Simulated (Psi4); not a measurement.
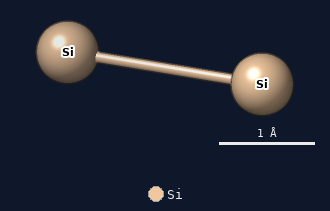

*The structure as given in the input (ball-and-stick view, seen at a tilt).*

Bond lengths as drawn: Si–Si 2.17 Å.

Run report: Si$_{2}$, geometry relaxation (part 1 of 3)

The run: geometry relaxation of Si$_{2}$ (disilicon), multiplicity 3. Method and program: M06-2X/cc-pVDZ, UKS (Psi4 1.11).

The geometry comes from this level: GFN2-xTB.

**Input (calc.py)**
```python
import psi4

psi4.set_memory(1600000000)
psi4.set_num_threads(1)
psi4.set_output_file('output.dat', False)

m = psi4.geometry("""
0 3
Si     0.000000     0.000000     0.000000
Si     0.000000     0.000000     2.174210
symmetry c1
""")

psi4.set_options({
    'basis': 'cc-pVDZ',
    'reference': 'uks',
    'puream': True,
    'scf_type': 'pk',
    'dft_radial_points': 150,
    'dft_spherical_points': 974,
    'g_convergence': 'gau_tight',
    'geom_maxiter': 50,
    'maxiter': 150,
})

E, wfn = psi4.optimize('m06-2x', molecule=m, return_wfn=True)
print('E =', round(E, 9))
m.save_xyz_file('final.xyz', False)
for k, v in sorted(psi4.core.scalar_variables().items()):
    print(f'{k:45s} {v:18.10f}')
```

Run on 1 thread of AMD EPYC (Zen 5), 16 GiB of memory available, shared host.

Launch command:
```bash
python calc.py
```

**The program's output**
```
Psi4 1.11 release

gradient() will perform analytic gradient computation.

   => Loading Basis Set <=

    Name: CC-PVDZ
    Role: ORBITAL
    Keyword: BASIS

         ---------------------------------------------------------
                                   SCF
                              UKS Reference
                        1 Threads,   1525 MiB Core
         ---------------------------------------------------------

  ==> Geometry <==

    Molecular point group: c1
    Full point group: D_inf_h

    Geometry (in Angstrom), charge = 0, multiplicity = 3:

       Center              X                  Y                   Z               Mass
    ------------   -----------------  -----------------  -----------------  -----------------
         SI           0.000000000000     0.000000000000    -1.087105000000    27.976926534650
         SI           0.000000000000     0.000000000000     1.087105000000    27.976926534650

  Running in c1 symmetry.

  Rotational constants: A = ************  B =      0.25493  C =      0.25493 [cm^-1]
  Rotational constants: A = ************  B =   7642.65429  C =   7642.65429 [MHz]
  Nuclear repulsion =   47.704100933819646

  Charge       = 0
  Multiplicity = 3
  Electrons    = 28
  Nalpha       = 15
  Nbeta        = 13

  ==> Algorithm <==

  SCF Algorithm Type is PK.
  DIIS enabled.
  MOM disabled.
  Fractional occupation disabled.
  Guess Type is SAD.
  Energy threshold   = 1.00e-08
  Density threshold  = 1.00e-08
  Integral threshold = 1.00e-12

  ==> Primary Basis <==

  Basis Set: CC-PVDZ
    Blend: CC-PVDZ
    Number of shells: 16
    Number of basis functions: 36
    Number of Cartesian functions: 38
    Spherical Harmonics?: true
    Max angular momentum: 2

  ==> DFT Potential <==

   => LibXC <=

    Version 7.1.2

   => Composite Functional: M06-2X <=

    Deriv               =              1
    GGA                 =           TRUE
    Meta                =           TRUE

    Exchange Hybrid     =           TRUE
    MP2 Hybrid          =          FALSE

   => Exchange Functionals <=

    1.0000   XC_HYB_MGGA_X_M06_2X

   => Exact (HF) Exchange <=

    0.5400               HF

   => Correlation Functionals <=

    1.0000   XC_MGGA_C_M06_2X

   => LibXC Density Thresholds  <==

    XC_MGGA_C_M06_2X:  1.00E-12
    XC_HYB_MGGA_X_M06_2X:  1.00E-15

   => Molecular Quadrature <=

    Radial Scheme          =       TREUTLER
    Pruning Scheme         =           NONE
    Nuclear Scheme         =       TREUTLER

    Blocking Scheme        =         OCTREE
    BS radius alpha        =              1
    Pruning alpha          =              1
    Radial Points          =            150
    Spherical Points       =            974
    Total Points           =         264806
    Total Blocks           =           2072
    Max Points             =            256
    Max Functions          =             36
    Weights Tolerance      =       1.00E-15

  ==> Integral Setup <==

  Using in-core PK algorithm.
   Calculation information:
      Number of atoms:                   2
      Number of AO shells:              16
      Number of primitives:            100
      Number of atomic orbitals:        38
      Number of basis functions:        36

      Integral cutoff                 1.00e-12
      Number of threads:                 1

  Performing in-core PK
  Using 444222 doubles for integral storage.
  We computed 9316 shell quartets total.
  Whereas there are 9316 unique shell quartets.

  ==> DiskJK: Disk-Based J/K Matrices <==

    J tasked:                  Yes
    K tasked:                  Yes
    wK tasked:                  No
    Memory [MiB]:              463
    Schwarz Cutoff:          1E-12

  Cached 100.0% of DFT collocation blocks in 0.665 [GiB].

  Minimum eigenvalue in the overlap matrix is 1.1039464846E-02.
  Reciprocal condition number of the overlap matrix is 3.6219393538E-03.
    Using symmetric orthogonalization.

  ==> Pre-Iterations <==

  SCF Guess: Superposition of Atomic Densities via on-the-fly atomic UHF (no occupation information).

   -------------------------
    Irrep   Nso     Nmo
   -------------------------
     A         36      36
   -------------------------
    Total      36      36
   -------------------------

  ==> Iterations <==

                        Total Energy        Delta E     RMS |[F,P]|

   @UKS iter SAD:  -578.26082509573723   -5.78261e+02   0.00000e+00
   @UKS iter   1:  -578.77664358527068   -5.15818e-01   4.45103e-03 ADIIS/DIIS
   @UKS iter   2:  -578.79787089963349   -2.12273e-02   2.43330e-03 ADIIS/DIIS
   @UKS iter   3:  -578.80558961136285   -7.71871e-03   2.25338e-04 ADIIS/DIIS
   @UKS iter   4:  -578.80574269078102   -1.53079e-04   6.83347e-05 DIIS
   @UKS iter   5:  -578.80575784125824   -1.51505e-05   1.43929e-05 DIIS
   @UKS iter   6:  -578.80575858612781   -7.44870e-07   1.97982e-06 DIIS
   @UKS iter   7:  -578.80575860002000   -1.38922e-08   2.69568e-07 DIIS
   @UKS iter   8:  -578.80575860024317   -2.23167e-10   4.99023e-08 DIIS
   @UKS iter   9:  -578.80575860028478   -4.16094e-11   4.23524e-08 DIIS
   @UKS iter  10:  -578.80575860032388   -3.91083e-11   4.23017e-08 DIIS
   @UKS iter  11:  -578.80575860036845   -4.45652e-11   4.22954e-08 DIIS
   @UKS iter  12:  -578.80575860080728   -4.38831e-10   4.22409e-08 DIIS
   @UKS iter  13:  -578.80575862106127   -2.02540e-08   7.50907e-08 DIIS
   @UKS iter  14:  -578.80575862252567   -1.46440e-09   7.90554e-08 DIIS
   @UKS iter  15:  -578.80575862226669    2.58979e-10   6.05836e-08 DIIS
   @UKS iter  16:  -578.80575870594396   -8.36773e-08   4.14892e-06 DIIS
   @UKS iter  17:  -578.80575870748078   -1.53682e-09   3.80989e-06 DIIS
   @UKS iter  18:  -578.80575871923259   -1.17518e-08   4.00328e-06 DIIS
   @UKS iter  19:  -578.80575871212841    7.10418e-09   6.33279e-06 DIIS
   @UKS iter  20:  -578.80575872037082   -8.24241e-09   5.92624e-06 DIIS
   @UKS iter  21:  -578.80575874047372   -2.01029e-08   5.51982e-06 DIIS
   @UKS iter  22:  -578.80575875377428   -1.33006e-08   5.83247e-06 DIIS
   @UKS iter  23:  -578.80575875603131   -2.25702e-09   5.89294e-06 DIIS
   @UKS iter  24:  -578.80575875322097    2.81034e-09   5.96568e-06 DIIS
   @UKS iter  25:  -578.80575875817647   -4.95550e-09   6.07572e-06 DIIS
   @UKS iter  26:  -578.80575878674119   -2.85647e-08   4.61047e-06 DIIS
   @UKS iter  27:  -578.80575882204232   -3.53011e-08   3.57196e-06 DIIS
   @UKS iter  28:  -578.80575883493066   -1.28883e-08   3.12770e-06 DIIS
   @UKS iter  29:  -578.80575884866380   -1.37331e-08   1.53410e-07 DIIS
   @UKS iter  30:  -578.80575885491294   -6.24914e-09   4.38258e-07 DIIS
   @UKS iter  31:  -578.80575886436327   -9.45033e-09   1.14455e-06 DIIS
   @UKS iter  32:  -578.80575887498878   -1.06255e-08   1.98418e-06 DIIS
   @UKS iter  33:  -578.80575887165890    3.32989e-09   2.61586e-06 DIIS
   @UKS iter  34:  -578.80575752537777    1.34628e-06   2.69561e-05 DIIS
   @UKS iter  35:  -578.80575799968017   -4.74302e-07   2.19026e-05 DIIS
   @UKS iter  36:  -578.80575665817514    1.34151e-06   3.42604e-05 DIIS
   @UKS iter  37:  -578.80575607814353    5.80032e-07   3.83829e-05 DIIS
   @UKS iter  38:  -578.80575871056863   -2.63243e-06   1.03591e-05 DIIS
   @UKS iter  39:  -578.80575887326188   -1.62693e-07   4.17597e-06 DIIS
   @UKS iter  40:  -578.80575884810105    2.51608e-08   6.32528e-06 DIIS
   @UKS iter  41:  -578.80575855881705    2.89284e-07   1.39907e-05 DIIS
   @UKS iter  42:  -578.80575815682710    4.01990e-07   2.00641e-05 DIIS
   @UKS iter  43:  -578.80575891709805   -7.60271e-07   3.20531e-06 DIIS
   @UKS iter  44:  -578.80575893960713   -2.25091e-08   2.42805e-07 DIIS
   @UKS iter  45:  -578.80575893974822   -1.41085e-10   1.96323e-07 DIIS
   @UKS iter  46:  -578.80575893962009    1.28125e-10   3.29094e-07 DIIS
   @UKS iter  47:  -578.80575893982268   -2.02590e-10   7.00739e-08 DIIS
   @UKS iter  48:  -578.80575893983041   -7.73070e-12   2.99119e-08 DIIS
   @UKS iter  49:  -578.80575893983189   -1.47793e-12   1.41829e-08 DIIS
   @UKS iter  50:  -578.80575893983234   -4.54747e-13   4.86804e-10 DIIS
  Energy and wave function converged.

  ==> Post-Iterations <==

   Electrons on quadrature grid:
      Nalpha   =   15.0000000174 ; deviation = 1.737e-08
      Nbeta    =   13.0000000170 ; deviation = 1.703e-08
      Ntotal   =   28.0000000344 ; deviation = 3.439e-08

   @Spin Contamination Metric:   3.924367764E-03
   @S^2 Expected:                2.000000000E+00
   @S^2 Observed:                2.003924368E+00
   @S   Expected:                1.000000000E+00
   @S   Observed:                1.000000000E+00

    Orbital Energies [Eh]
    ---------------------

    Alpha Occupied:

       1A    -67.054438     2A    -67.054436     3A     -5.581900
       4A     -5.581777     5A     -3.891261     6A     -3.890771
       7A     -3.890661     8A     -3.890191     9A     -3.884991
      10A     -3.884876    11A     -0.608170    12A     -0.433710
      13A     -0.279612    14A     -0.268797    15A     -0.252883

    Alpha Virtual:

      16A     -0.048394    17A     -0.035179    18A      0.083029
      19A      0.194797    20A      0.268631    21A      0.279851
      22A      0.284348    23A      0.323418    24A      0.335757
      25A      0.336574    26A      0.358126    27A      0.371357
      28A      0.378641    29A      0.386418    30A      0.447511
      31A      0.448003    32A      0.473607    33A      0.596907
      34A      0.619874    35A      0.634166    36A      0.889855

    Beta Occupied:

       1A    -67.049249     2A    -67.049249     3A     -5.579926
       4A     -5.579868     5A     -3.883239     6A     -3.883131
       7A     -3.883126     8A     -3.883002     9A     -3.880990
      10A     -3.879767    11A     -0.558070    12A     -0.377475
      13A     -0.230390

    Beta Virtual:

      14A     -0.118965    15A     -0.113398    16A     -0.020503
      17A     -0.012622    18A      0.091288    19A      0.216431
      20A      0.278996    21A      0.293501    22A      0.299616
      23A      0.341745    24A      0.365844    25A      0.369759
      26A      0.373188    27A      0.377580    28A      0.387061
      29A      0.388204    30A      0.466180    31A      0.470966
      32A      0.480142    33A      0.614100    34A      0.651097
      35A      0.656541    36A      0.927943

    Final Occupation by Irrep:
              A
    DOCC [    13 ]
    SOCC [     2 ]
    NA   [    15 ]
    NB   [    13 ]

  @UKS Final Energy:  -578.80575893983234

   => Energetics <=

    Nuclear Repulsion Energy =             47.7041009338196460
    One-Electron Energy =                -896.8136129314170830
    Two-Electron Energy =                 290.0405836504556305
    DFT Exchange-Correlation Energy =     -19.7368305926904490
    Empirical Dispersion Energy =           0.0000000000000000
    VV10 Nonlocal Energy =                  0.0000000000000000
    Total Energy =                       -578.8057589398322307

  UHF NO Occupations:
  HONO-2 :   13  A 1.9988612
  HONO-1 :   14  A 1.0000000
  HONO-0 :   15  A 1.0000000
  LUNO+0 :   16  A 0.0011388
  LUNO+1 :   17  A 0.0006740
  LUNO+2 :   18  A 0.0001474
  LUNO+3 :   19  A 0.0000012

Computation Completed

Properties will be evaluated at   0.000000,   0.000000,   0.000000 [a0]

Properties computed using the SCF density matrix

 Multipole Moments:

 ------------------------------------------------------------------------------------
     Multipole            Electronic (a.u.)      Nuclear  (a.u.)        Total (a.u.)
 ------------------------------------------------------------------------------------

 L = 1.  Multiply by 2.5417464519 to convert [e a0] to [Debye]
 Dipole X            :          0.0000000            0.0000000            0.0000000
 Dipole Y            :          0.0000000            0.0000000            0.0000000
 Dipole Z            :          0.0000000            0.0000000            0.0000000
 Magnitude           :                                                    0.0000000

 ------------------------------------------------------------------------------------

	total time  =         25 seconds =       0.42 minutes

         ------------------------------------------------------------
                                   SCF GRAD
         ------------------------------------------------------------

  ==> Geometry <==

    Molecular point group: c1
    Full point group: D_inf_h

    Geometry (in Angstrom), charge = 0, multiplicity = 3:

       Center              X                  Y                   Z               Mass
    ------------   -----------------  -----------------  -----------------  -----------------
         SI           0.000000000000     0.000000000000    -1.087105000000    27.976926534650
         SI           0.000000000000     0.000000000000     1.087105000000    27.976926534650

  Nuclear repulsion =   47.704100933819646

  ==> Basis Set <==

  Basis Set: CC-PVDZ
    Blend: CC-PVDZ
    Number of shells: 16
    Number of basis functions: 36
    Number of Cartesian functions: 38
    Spherical Harmonics?: true
    Max angular momentum: 2

  ==> DirectJKGrad: Integral-Direct SCF Gradients <==

    Gradient:                    1
    J tasked:                  Yes
    K tasked:                  Yes
    wK tasked:                  No
    Integrals threads:           1
    Schwarz Cutoff:          1E-12

   => Molecular Quadrature <=

    Radial Scheme          =       TREUTLER
    Pruning Scheme         =           NONE
    Nuclear Scheme         =       TREUTLER

    Blocking Scheme        =         OCTREE
    BS radius alpha        =              1
    Pruning alpha          =              1
    Radial Points          =            150
    Spherical Points       =            974
    Total Points           =         264806
    Total Blocks           =           2072
    Max Points             =            256
    Max Functions          =             36
    Weights Tolerance      =       1.00E-15

  -Total Gradient:
     Atom            X                  Y                   Z
    ------   -----------------  -----------------  -----------------
       1        0.000000000000    -0.000000000000    -0.004962073990
       2        0.000000000000    -0.000000000000     0.004962073990

	total time  =          2 seconds =       0.03 minutes

    			-----------------------------------------

    			 OPTKING 3.0: for geometry optimizations

    			        with contributions from

    			-----------------------------------------

	                            ===> Fragment 1 <==

	 Z (Atomic Numbers)          Masses                          Geom
	      14.000000            27.976927          0.00000000  0.00000000 -2.05433072
	      14.000000            27.976927          0.00000000  0.00000000  2.05433072

	 - Coordinate -           - BOHR/RAD -       - ANG/DEG -
	 R(1,2)           =         4.108661           2.174210
```

Time and hardware: the Psi4 run behind this (2 atoms in its input) took 48 s of wall time on one thread of AMD EPYC 9R45 (Zen 5). The machine was shared, so the time is rough.
